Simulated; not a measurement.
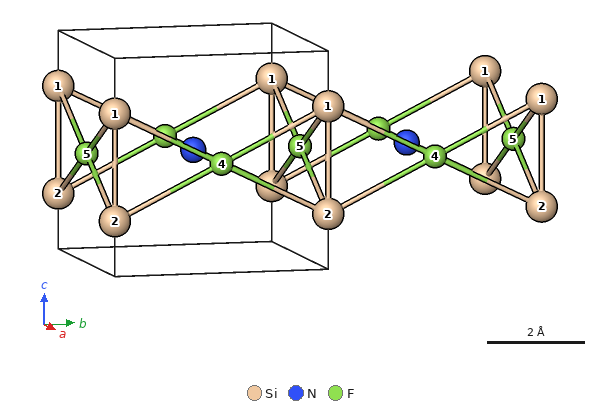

The structure as given in the input (ball-and-stick view of the cell of the calculation, repeated 1 × 2 × 1, seen slightly off an axis; atoms are numbered from 1 in the order of the input). An atom can appear more than once, as a periodic image.

**Geometry relaxation of Si₂NF₂ (part 1 of 2)**

Si₂NF₂ (5 atoms in the cell), computed with DFT PBE, scalar-relativistic, plane waves, PAW, spin-polarised.

The structure was made by a generator, so it may or may not be a known phase. Figures and captions count atoms from 1; the log counts them from 0 in places.

Input file:
```yaml
crystal:
  lattice:
    - [4.5715971777, 0.0, 0.0]
    - [0.0, 4.5715971777, 0.0]
    - [0.0, 0.0, 4.5593705175]
  atoms:
    - { symbol: Si, position: [0.0, 0.0, 0.7462276966] }
    - { symbol: Si, position: [0.0, 0.0, 0.2537723034] }
    - { symbol: "N", position: [0.5, 0.5, 0.5], spin: 2.35 }
    - { symbol: F, position: [0.0, 0.5, 0.5] }
    - { symbol: F, position: [0.5, 0.0, 0.5] }
basis:
  ecutwfc: 420
kpoints:
  mp_grid: { grid: [8, 8, 8] }
hamiltonian:
  xc: pbe
scf:
  occupations: { method: gaussian, width: 0.1 }
output:
  forces: true
  stress: true
  eigenvalues: true
  populations: true
magnetization:
  spin_polarized: true
relax:
  adjacent_minimum: "off"
  f_tol: 0.01
  max_steps: 80
  cell: { stress_tol: 0.05 }
```

Launched with:
```bash
dft run input.yaml --threads 1 --pin off --max-ram 2560MiB --backend cpu --events-out ev --progress --plain --runs-dir out
```

Log:
```
Engine: dft, aarch64-unknown-linux-gnu
Pseudopotentials: kind: paw
Pseudopotential: Si, paw, valence charge 4, recommended cutoff 420 eV (normal), Si.paw
Pseudopotential: N, paw, valence charge 5, recommended cutoff 420 eV (normal), N.paw
Pseudopotential: F, paw, valence charge 7, recommended cutoff 420 eV (normal), F.paw
Functional definition: PBE
  parameter kappa = 0.804
  parameter beta = 0.06672455060314922
  exchange = pbe_x(kappa = kappa, mu = beta*pi^2/3)
  correlation = pbe_c(beta = beta)
Crystal: 5 atoms, lattice volume = 95.289 Å³
Basis set: ecut = 420 eV, 1863 PW (Γ), exchange–correlation on 64×64×64 points (8 copies of the dense FFT grid, shifted against one another)
Bands: 20, of which v1, the nominal top of the filled ones, is band 14 counted from 1 (13 counted from 0)
Symmetry: 16 space group operations
Space group: P4/mmm (ITA 123), of the structure as read, at distance tolerance 4.6e-5 Å
Magnetic group: BNS 123.339 (UNI 999), of the structure as read, at distance tolerance 4.6e-5 Å
k-points: 75 of 512
Non-local potential: Si, projectors of the file, l = 0: 2, l = 1: 2, l = 2: 2
Non-local potential: N, projectors of the file, l = 0: 2, l = 1: 2, l = 2: 1
Non-local potential: F, projectors of the file, l = 0: 2, l = 1: 2, l = 2: 1
PAW form: soft (Blöchl's): semilocal exchange-correlation on the pseudo side does not see the compensation charge
PAW one-centre angular grid: Si, 110 points (default); XC on 64 Gauss nodes
PAW one-centre angular grid: N, 110 points (default); XC on 64 Gauss nodes
PAW one-centre angular grid: F, 110 points (default); XC on 64 Gauss nodes
Starting moments: Σ|m| = 2.35 μB on 1 of 5 sites
Initial wavefunctions: pseudopotential atomic-orbital guess
Functional: x = pbe(κ = 0.804, μ = 0.2195149727645171), c = pbe(β = 0.06672455060314922)
SCF iter   1: F=—  HF=-3264.510518 eV  |F-HF|=—  |Δ(HF+E_count)|=         —  Δρ=7.35e-2 (↑7.35e-2 ↓6.97e-2)  dr2=2.11e1  dr2_m=5.44e-2  M=1.985 μB ∫|m|=2.309 μB  β_m=0.30  ethr=3.10e-3  ⟨swp⟩=6.6  Hψ=17204  notcnv=0
preconditioner: auto → Kerker (q_TF=auto, 2.211 Å⁻¹)  [metal: Δε(μ)=0.003 eV  Ē_g=6.861 eV  σ=0.100 eV  W_gap=0.02  n_scr=18 (ndim 8)  ℏωp=18.2 eV  f_vac=0.077  D(μ)=5.13/eV (n_scr^D=56)]
spin=Collinear: Kerker preconditioning applied to the charge; magnetization (m = ρ↑ − ρ↓) channel mixes plain (no charge-response kernel on spin).
SCF iter   2: F=—  HF=-3262.055166 eV  |F-HF|=—  |Δ(HF+E_count)|=    2.46e0  Δρ=3.38e-2 (↑3.38e-2 ↓1.62e-2)  dr2=1.22e0  dr2_m=2.22e-1  M=2.632 μB ∫|m|=2.945 μB  β_m=1.00  ethr=3.10e-3  ⟨swp⟩=2.9  Hψ=7387  notcnv=0  defer=137
SCF iter   3: F=—  HF=-3261.919671 eV  |F-HF|=—  |Δ(HF+E_count)|=   1.35e-1  Δρ=1.35e-2 (↑1.35e-2 ↓1.20e-2)  dr2=5.26e-1  dr2_m=6.23e-3  M=2.498 μB ∫|m|=2.988 μB  β_m=1.00  ethr=3.10e-3  ⟨swp⟩=2.5  Hψ=5702  notcnv=0  defer=140
SCF iter   4: F=—  HF=-3261.839125 eV  |F-HF|=—  |Δ(HF+E_count)|=   8.05e-2  Δρ=1.56e-2 (↑1.56e-2 ↓4.99e-3)  dr2=4.83e-1  dr2_m=4.48e-2  M=2.129 μB ∫|m|=2.807 μB  β_m=0.30  ethr=1.95e-3  ⟨swp⟩=2.3  Hψ=5465  notcnv=0  defer=139
Mixer restart at iter 4: flushing history
spin-set hold released at iteration 4 (site moments contracting): the magnetisation degrees of freedom join the quasi-Newton model from the next iteration; the mixer history was flushed
SCF iter   5: F=—  HF=-3261.808013 eV  |F-HF|=—  |Δ(HF+E_count)|=   3.11e-2  Δρ=3.58e-3 (↑3.58e-3 ↓2.21e-3)  dr2=3.80e-2  dr2_m=1.91e-3  M=2.377 μB ∫|m|=3.018 μB  β_m=0.30  ethr=1.79e-3  ⟨swp⟩=2.1  Hψ=4178  notcnv=0  defer=110
SCF iter   6: F=—  HF=-3261.812234 eV  |F-HF|=—  |Δ(HF+E_count)|=   4.22e-3  Δρ=2.12e-3 (↑2.12e-3 ↓1.80e-3)  dr2=2.27e-2  dr2_m=4.89e-4  M=2.352 μB ∫|m|=3.015 μB  β_m=0.60  ethr=1.41e-4  ⟨swp⟩=1.0  Hψ=3507  notcnv=0  defer=108
SCF iter   7: F=—  HF=-3261.816872 eV  |F-HF|=—  |Δ(HF+E_count)|=   4.64e-3  Δρ=1.17e-3 (↑9.50e-4 ↓1.17e-3)  dr2=4.41e-3  dr2_m=1.24e-4  M=2.338 μB ∫|m|=3.057 μB  β_m=0.58  ethr=8.39e-5  ⟨swp⟩=2.4  Hψ=5008  notcnv=0  defer=108
SCF iter   8: F=—  HF=-3261.816528 eV  |F-HF|=—  |Δ(HF+E_count)|=   3.44e-4  Δρ=4.17e-4 (↑4.17e-4 ↓3.80e-4)  dr2=9.60e-4  dr2_m=4.10e-5  M=2.323 μB ∫|m|=3.063 μB  β_m=0.79  ethr=1.63e-5  ⟨swp⟩=2.5  Hψ=4603  notcnv=0  defer=108
SCF iter   9: F=—  HF=-3261.817004 eV  |F-HF|=—  |Δ(HF+E_count)|=   4.76e-4  Δρ=3.89e-4 (↑3.89e-4 ↓1.70e-4)  dr2=3.51e-4  dr2_m=2.78e-5  M=2.307 μB ∫|m|=3.069 μB  β_m=0.89  ethr=3.56e-6  ⟨swp⟩=2.4  Hψ=4581  notcnv=0  defer=108
SCF iter  10: F=—  HF=-3261.817096 eV  |F-HF|=—  |Δ(HF+E_count)|=   9.15e-5  Δρ=1.23e-4 (↑1.23e-4 ↓5.25e-5)  dr2=4.40e-5  dr2_m=3.49e-6  M=2.311 μB ∫|m|=3.078 μB  β_m=0.95  ethr=1.30e-6  ⟨swp⟩=2.1  Hψ=3468  notcnv=0  defer=108
SCF iter  11: F=—  HF=-3261.817165 eV  |F-HF|=—  |Δ(HF+E_count)|=   6.95e-5  Δρ=3.52e-5 (↑3.52e-5 ↓1.98e-5)  dr2=4.67e-6  dr2_m=2.09e-7  M=2.310 μB ∫|m|=3.077 μB  β_m=0.97  ethr=1.63e-7  ⟨swp⟩=2.3  Hψ=4588  notcnv=0  defer=108
SCF iter  12: F=—  HF=-3261.817170 eV  |F-HF|=—  |Δ(HF+E_count)|=   4.24e-6  Δρ=7.31e-6 (↑7.31e-6 ↓3.98e-6)  dr2=1.04e-7  dr2_m=1.46e-8  M=2.310 μB ∫|m|=3.077 μB  β_m=0.99  ethr=1.73e-8  ⟨swp⟩=2.0  Hψ=4457  notcnv=0  defer=108
iter 13 did not close the SCF: its close was put off until two iterations running show no level that it waits for move by more than its bar (scf_convergence_deferred on its scf_iter line)
SCF iter  13: F=-3261.817170 eV  HF=-3261.817170 eV  |F-HF|=1.40e-8  |Δ(HF+E_count)|=   1.90e-7  Δρ=2.15e-6 (↑2.15e-6 ↓1.95e-6)  dr2=6.72e-9  dr2_m=2.48e-9  M=2.310 μB ∫|m|=3.077 μB  β_m=0.99  ethr=3.70e-10  ⟨swp⟩=8.8  Hψ=14281  notcnv=0
iter 14 did not close the SCF: its close was put off until two iterations running show no level that it waits for move by more than its bar (scf_convergence_deferred on its scf_iter line)
SCF iter  14: F=-3261.817170 eV  HF=-3261.817170 eV  |F-HF|=6.33e-10  |Δ(HF+E_count)|=   2.04e-8  Δρ=1.07e-6 (↑1.07e-6 ↓5.81e-7)  dr2=1.31e-9  dr2_m=3.98e-10  M=2.310 μB ∫|m|=3.076 μB  β_m=1.00  ethr=2.49e-11  ⟨swp⟩=2.1  Hψ=9050  notcnv=0
SCF iter  15: F=-3261.817170 eV  HF=-3261.817170 eV  |F-HF|=5.18e-11  |Δ(HF+E_count)|=   1.79e-9  Δρ=9.17e-8 (↑9.17e-8 ↓7.79e-8)  dr2=2.02e-11  dr2_m=2.92e-12  M=2.310 μB ∫|m|=3.076 μB  ethr=4.86e-12  ⟨swp⟩=1.1  Hψ=8249  notcnv=0
SCF 1 converged in 15 iterations: F = -3261.817170 eV  dr2 = 2.02e-11
  greatest PAW one-centre occupation: 0.939 electrons in one spin orbital (limit 2), on the F atom at site 4 (counted from 0), in its partial waves of l = 0
relax step   1: F+E_penalty+E_count = -3261.81716992 eV  Δ(F+E_penalty+E_count) = +0.000e0 eV  max|allowed force component| = 8.170e-1 eV/Å  Δτ_max = 0.0000 Å  P = +2.148 GPa  Ω = 95.289 Å³  (15 SCF iters, dr2 threshold 1.00e-7 eV, accepted)
Crystal: 5 atoms, lattice volume = 97.900 Å³
Basis set: ecut = 420 eV, 1919 PW (Γ), exchange–correlation on 64×64×64 points (8 copies of the dense FFT grid, shifted against one another)
Initial density: handed on by an earlier stage of this run
Starting moments: Σ|m| = 2.35 μB on 1 of 5 sites; this step starts from the density that it was given
Initial wavefunctions: those handed on with the density
iter 1 solved again at ethr=3.10e-4 eV; its pass at ethr=3.10e-3 eV (dr2=8.36e-2 eV) is discarded
SCF iter   1: F=—  HF=-3261.886568 eV  |F-HF|=—  |Δ(HF+E_count)|=         —  Δρ=5.79e-3 (↑5.79e-3 ↓2.01e-3)  dr2=8.42e-2  dr2_m=6.66e-3  M=2.454 μB ∫|m|=3.167 μB  β_m=0.30  ethr=3.10e-4  ⟨swp⟩=1.0  Hψ=19081  notcnv=0
preconditioner: auto → Kerker (q_TF=auto, 2.201 Å⁻¹)  [metal: Δε(μ)=0.022 eV  Ē_g=7.554 eV  σ=0.100 eV  W_gap=0.12  n_scr=18 (ndim 8)  ℏωp=18.0 eV  f_vac=0.114  D(μ)=2.46/eV (n_scr^D=18)]
spin=Collinear: Kerker preconditioning applied to the charge; magnetization (m = ρ↑ − ρ↓) channel mixes plain (no charge-response kernel on spin).
SCF iter   2: F=—  HF=-3261.876340 eV  |F-HF|=—  |Δ(HF+E_count)|=   1.02e-2  Δρ=1.34e-3 (↑1.34e-3 ↓1.32e-3)  dr2=1.25e-2  dr2_m=2.44e-4  M=2.390 μB ∫|m|=3.123 μB  β_m=0.35  ethr=3.10e-4  ⟨swp⟩=1.0  Hψ=3000  notcnv=0
SCF iter   3: F=—  HF=-3261.874239 eV  |F-HF|=—  |Δ(HF+E_count)|=   2.10e-3  Δρ=9.19e-4 (↑9.19e-4 ↓8.37e-4)  dr2=4.01e-3  dr2_m=8.31e-5  M=2.373 μB ∫|m|=3.107 μB  β_m=0.66  ethr=4.61e-5  ⟨swp⟩=1.0  Hψ=3000  notcnv=0
SCF iter   4: F=—  HF=-3261.872842 eV  |F-HF|=—  |Δ(HF+E_count)|=   1.40e-3  Δρ=3.31e-4 (↑3.31e-4 ↓2.91e-4)  dr2=3.69e-4  dr2_m=1.39e-5  M=2.376 μB ∫|m|=3.097 μB  β_m=0.59  ethr=1.48e-5  ⟨swp⟩=2.2  Hψ=4588  notcnv=0
SCF iter   5: F=—  HF=-3261.872792 eV  |F-HF|=—  |Δ(HF+E_count)|=   5.05e-5  Δρ=1.29e-4 (↑1.27e-4 ↓1.29e-4)  dr2=5.97e-5  dr2_m=2.58e-6  M=2.373 μB ∫|m|=3.094 μB  β_m=0.73  ethr=1.37e-6  ⟨swp⟩=2.6  Hψ=5217  notcnv=0
SCF iter   6: F=—  HF=-3261.872801 eV  |F-HF|=—  |Δ(HF+E_count)|=   8.64e-6  Δρ=5.78e-5 (↑5.78e-5 ↓3.68e-5)  dr2=1.29e-5  dr2_m=5.40e-7  M=2.373 μB ∫|m|=3.092 μB  β_m=0.87  ethr=2.21e-7  ⟨swp⟩=2.8  Hψ=4757  notcnv=0
SCF iter   7: F=—  HF=-3261.872806 eV  |F-HF|=—  |Δ(HF+E_count)|=   5.08e-6  Δρ=1.43e-5 (↑1.43e-5 ↓1.25e-5)  dr2=1.87e-6  dr2_m=1.65e-8  M=2.374 μB ∫|m|=3.092 μB  β_m=0.93  ethr=4.80e-8  ⟨swp⟩=2.5  Hψ=4339  notcnv=0
SCF iter   8: F=-3261.872808 eV  HF=-3261.872808 eV  |F-HF|=3.04e-7  |Δ(HF+E_count)|=   2.47e-6  Δρ=4.53e-6 (↑4.53e-6 ↓4.43e-6)  dr2=1.75e-7  dr2_m=2.64e-9  M=2.374 μB ∫|m|=3.092 μB  ethr=1.85e-9  ⟨swp⟩=6.4  Hψ=13301  notcnv=0
SCF 2 converged in 8 iterations: F = -3261.872808 eV  dr2 = 1.75e-7
relax step   2: F+E_penalty+E_count = -3261.87280836 eV  Δ(F+E_penalty+E_count) = -5.564e-2 eV  max|allowed force component| = 3.524e-1 eV/Å  Δτ_max = 0.0171 Å  P = +0.530 GPa  Ω = 97.900 Å³  energy of the carried Pulay correction = -5.843e-3 eV  (8 SCF iters, dr2 threshold 5.00e-7 eV, accepted)
[... from here on the SCF iterations and repeated set-up lines of each step are left out, up to the last step ...]
SCF 3 converged in 7 iterations: F = -3261.880018 eV  dr2 = 2.89e-7
relax step   3: F+E_penalty+E_count = -3261.88001817 eV  Δ(F+E_penalty+E_count) = -7.210e-3 eV  max|allowed force component| = 1.026e-1 eV/Å  Δτ_max = 0.0109 Å  P = +0.118 GPa  Ω = 98.873 Å³  energy of the carried Pulay correction = -7.980e-3 eV  (7 SCF iters, dr2 threshold 5.00e-7 eV, accepted)
SCF 4 converged in 7 iterations: F = -3261.880635 eV  dr2 = 2.99e-8
relax step   4: F+E_penalty+E_count = -3261.88063474 eV  Δ(F+E_penalty+E_count) = -6.166e-4 eV  max|allowed force component| = 6.473e-3 eV/Å  Δτ_max = 0.0055 Å  P = +0.117 GPa  Ω = 99.130 Å³  energy of the carried Pulay correction = -8.542e-3 eV  (7 SCF iters, dr2 threshold 5.00e-7 eV, accepted)
SCF 5 converged in 7 iterations: F = -3261.880395 eV  dr2 = 2.65e-8
relax step   5: F+E_penalty+E_count = -3261.88039543 eV  Δ(F+E_penalty+E_count) = +2.393e-4 eV  max|allowed force component| = 3.623e-3 eV/Å  Δτ_max = 0.0017 Å  P = +0.050 GPa  Ω = 99.407 Å³  energy of the carried Pulay correction = -9.145e-3 eV  (7 SCF iters, dr2 threshold 2.38e-7 eV, accepted)
SCF 6 converged in 7 iterations: F = -3261.880015 eV  dr2 = 5.13e-8
relax step   6: F+E_penalty+E_count = -3261.88001534 eV  Δ(F+E_penalty+E_count) = +3.801e-4 eV  max|allowed force component| = 1.118e-2 eV/Å  Δτ_max = 0.0025 Å  P = +0.029 GPa  Ω = 99.697 Å³  energy of the carried Pulay correction = -9.773e-3 eV  (7 SCF iters, dr2 threshold 5.51e-8 eV, accepted)
SCF 7 converged in 9 iterations: F = -3261.879452 eV  dr2 = 5.66e-9
relax step   7: F+E_penalty+E_count = -3261.87945234 eV  Δ(F+E_penalty+E_count) = +5.630e-4 eV  max|allowed force component| = 3.633e-2 eV/Å  Δτ_max = 0.0082 Å  P = +0.100 GPa  Ω = 100.556 Å³  energy of the carried Pulay correction = -1.163e-2 eV  (9 SCF iters, dr2 threshold 1.81e-8 eV, accepted)
SCF 8 converged in 10 iterations: F = -3261.891356 eV  dr2 = 9.23e-9
relax step   8: F+E_penalty+E_count = -3261.89135571 eV  Δ(F+E_penalty+E_count) = -1.190e-2 eV  max|allowed force component| = 1.914e-1 eV/Å  Δτ_max = 0.0275 Å  P = +0.391 GPa  Ω = 103.447 Å³  energy of the carried Pulay correction = -1.775e-2 eV  (10 SCF iters, dr2 threshold 2.13e-7 eV, accepted)
SCF 9 converged in 9 iterations: F = -3261.865552 eV  dr2 = 3.30e-9
relax step   9: F+E_penalty+E_count = -3261.86555176 eV  Δ(F+E_penalty+E_count) = +2.580e-2 eV  max|allowed force component| = 1.494e-1 eV/Å  Δτ_max = 0.0458 Å  P = -1.216 GPa  Ω = 107.995 Å³  energy of the carried Pulay correction = -2.702e-2 eV  (9 SCF iters, dr2 threshold 5.00e-7 eV, rejected (line search))
SCF 10 converged in 11 iterations: F = -3261.902415 eV  dr2 = 4.09e-11
relax step  10: F+E_penalty+E_count = -3261.90241541 eV  Δ(F+E_penalty+E_count) = -1.106e-2 eV  max|allowed force component| = 2.208e-2 eV/Å  Δτ_max = 0.0178 Å  P = +0.148 GPa  Ω = 104.745 Å³  energy of the carried Pulay correction = -2.044e-2 eV  (11 SCF iters, accepted)
SCF 11 converged in 6 iterations: F = -3261.902090 eV  dr2 = 2.53e-8
relax step  11: F+E_penalty+E_count = -3261.90209042 eV  Δ(F+E_penalty+E_count) = +3.250e-4 eV  max|allowed force component| = 7.549e-3 eV/Å  Δτ_max = 0.0035 Å  P = -0.016 GPa  Ω = 105.122 Å³  energy of the carried Pulay correction = -2.121e-2 eV  (6 SCF iters, dr2 threshold 3.61e-7 eV, accepted)
SCF 12 converged in 9 iterations: F = -3261.964798 eV  dr2 = 9.28e-12
relax step  12: F+E_penalty+E_count = -3261.96479843 eV  Δ(F+E_penalty+E_count) = -6.271e-2 eV  max|allowed force component| = 4.583e-3 eV/Å  Δτ_max = 0.0000 Å  P = +0.868 GPa  Ω = 105.122 Å³  stress off target by 1.71e0 GPa  SCF on the basis re-selected at this cell (its energy is not comparable with the rows above)  (9 SCF iters)
SCF 13 converged in 7 iterations: F = -3261.969792 eV  dr2 = 8.05e-9
relax step  13: F+E_penalty+E_count = -3261.96979184 eV  Δ(F+E_penalty+E_count) = -4.993e-3 eV  max|allowed force component| = 6.174e-3 eV/Å  Δτ_max = 0.0083 Å  P = +0.187 GPa  Ω = 107.136 Å³  energy of the carried Pulay correction = -4.481e-3 eV  (7 SCF iters, dr2 threshold 5.00e-7 eV, accepted)
SCF 14 converged in 6 iterations: F = -3261.969219 eV  dr2 = 3.83e-8
relax step  14: F+E_penalty+E_count = -3261.96921884 eV  Δ(F+E_penalty+E_count) = +5.730e-4 eV  max|allowed force component| = 7.149e-3 eV/Å  Δτ_max = 0.0035 Å  P = +0.017 GPa  Ω = 107.688 Å³  energy of the carried Pulay correction = -5.838e-3 eV  (6 SCF iters, dr2 threshold 5.00e-7 eV, accepted)
SCF 15 converged in 8 iterations: F = -3261.975487 eV  dr2 = 6.96e-12
relax step  15: F+E_penalty+E_count = -3261.97548730 eV  Δ(F+E_penalty+E_count) = -6.268e-3 eV  max|allowed force component| = 7.595e-3 eV/Å  Δτ_max = 0.0000 Å  P = +0.046 GPa  Ω = 107.688 Å³  stress off target by 9.39e-2 GPa  SCF on the basis re-selected at this cell (its energy is not comparable with the rows above)  (8 SCF iters)
SCF 16 converged in 6 iterations: F = -3261.975195 eV  dr2 = 2.25e-9
relax step  16: F+E_penalty+E_count = -3261.97519502 eV  Δ(F+E_penalty+E_count) = +2.923e-4 eV  max|allowed force component| = 3.853e-3 eV/Å  Δτ_max = 0.0011 Å  P = -0.001 GPa  Ω = 107.860 Å³  energy of the carried Pulay correction = -3.452e-4 eV  (6 SCF iters, dr2 threshold 2.20e-8 eV, accepted)
iter 1 solved again at ethr=1.82e-7 eV; its pass at ethr=3.10e-3 eV (dr2=4.92e-5 eV) is discarded
SCF iter   1: F=—  HF=-3261.975556 eV  |F-HF|=—  |Δ(HF+E_count)|=         —  Δρ=1.07e-5 (↑1.07e-5 ↓6.66e-6)  dr2=3.75e-8  dr2_m=1.32e-8  M=2.678 μB ∫|m|=3.059 μB  β_m=0.30  ethr=1.82e-7  ⟨swp⟩=3.2  Hψ=25301  notcnv=0
preconditioner: auto → none  [metal: Δε(μ)=0.011 eV  Ē_g=7.265 eV  σ=0.100 eV  W_gap=0.06  n_scr=18 (ndim 8)  ℏωp=17.1 eV  f_vac=0.160  D(μ)=1.90/eV (n_scr^D=6)]
SCF iter   2: F=—  HF=-3261.975562 eV  |F-HF|=—  |Δ(HF+E_count)|=   6.48e-6  Δρ=6.90e-6 (↑6.90e-6 ↓4.06e-6)  dr2=1.69e-8  dr2_m=6.78e-9  M=2.677 μB ∫|m|=3.059 μB  β_m=0.39  ethr=1.39e-10  ⟨swp⟩=2.2  Hψ=5122  notcnv=0
SCF iter   3: F=—  HF=-3261.975566 eV  |F-HF|=—  |Δ(HF+E_count)|=   4.14e-6  Δρ=4.52e-6 (↑4.52e-6 ↓2.59e-6)  dr2=6.04e-9  dr2_m=2.88e-9  M=2.677 μB ∫|m|=3.059 μB  β_m=0.50  ethr=6.27e-11  ⟨swp⟩=2.4  Hψ=4399  notcnv=0
SCF iter   4: F=—  HF=-3261.975569 eV  |F-HF|=—  |Δ(HF+E_count)|=   2.48e-6  Δρ=8.25e-7 (↑8.25e-7 ↓4.58e-7)  dr2=6.54e-10  dr2_m=2.53e-10  M=2.677 μB ∫|m|=3.059 μB  β_m=0.52  ethr=2.24e-11  ⟨swp⟩=2.0  Hψ=5059  notcnv=0
SCF iter   5: F=—  HF=-3261.975569 eV  |F-HF|=—  |Δ(HF+E_count)|=   2.00e-7  Δρ=4.81e-7 (↑4.31e-7 ↓4.81e-7)  dr2=4.07e-10  dr2_m=1.13e-10  M=2.677 μB ∫|m|=3.059 μB  β_m=0.48  ethr=2.42e-12  ⟨swp⟩=2.1  Hψ=4777  notcnv=0
SCF iter   6: F=-3261.975569 eV  HF=-3261.975569 eV  |F-HF|=1.62e-10  |Δ(HF+E_count)|=   1.87e-9  Δρ=2.55e-7 (↑1.96e-7 ↓2.55e-7)  dr2=2.88e-11  dr2_m=4.25e-11  M=2.677 μB ∫|m|=3.059 μB  ethr=1.00e-12  ⟨swp⟩=3.0  Hψ=11168  notcnv=0
SCF 17 converged in 6 iterations: F = -3261.975569 eV  dr2 = 2.88e-11
relax step  17: F+E_penalty+E_count = -3261.97556882 eV  Δ(F+E_penalty+E_count) = -3.738e-4 eV  max|allowed force component| = 3.897e-3 eV/Å  Δτ_max = 0.0000 Å  P = +0.000 GPa  Ω = 107.860 Å³  stress off target by 1.76e-3 GPa  SCF on the basis re-selected at this cell (its energy is not comparable with the rows above)  (6 SCF iters)
```

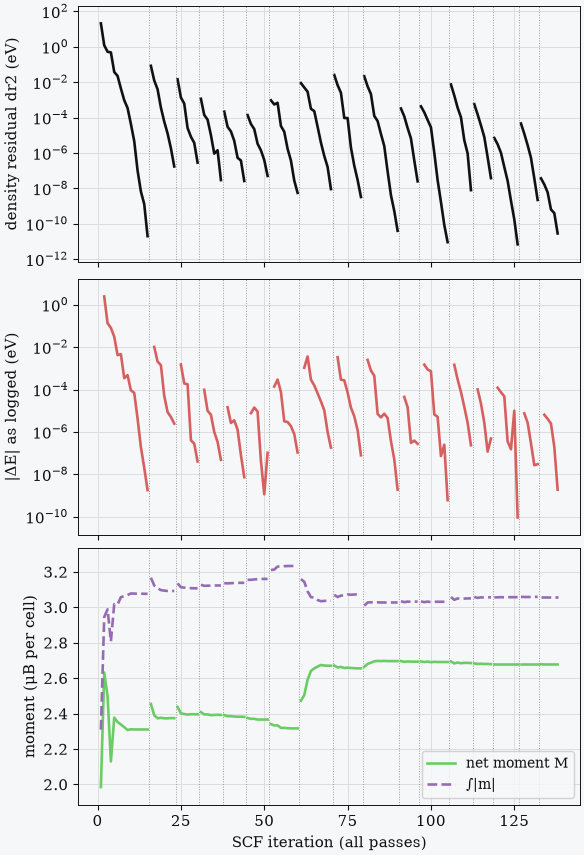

Convergence of the self-consistent field: density residual dr2, size of the energy change and magnetic moment against the SCF iteration. The dotted lines part the SCF passes of the relaxation: geometry steps, rejected trials and re-solves on a re-selected basis. The 17 passes take 6 to 15 iterations each, 138 in all. The net moment goes from 2.0 to 2.7 μB per cell.

Timing: the PBE cell relaxation behind this (5 atoms in its input) took 10 min (wall time) on one thread of Arm Neoverse N1, with a peak memory of 0.52 GiB. The host was shared, and the program was a development build.
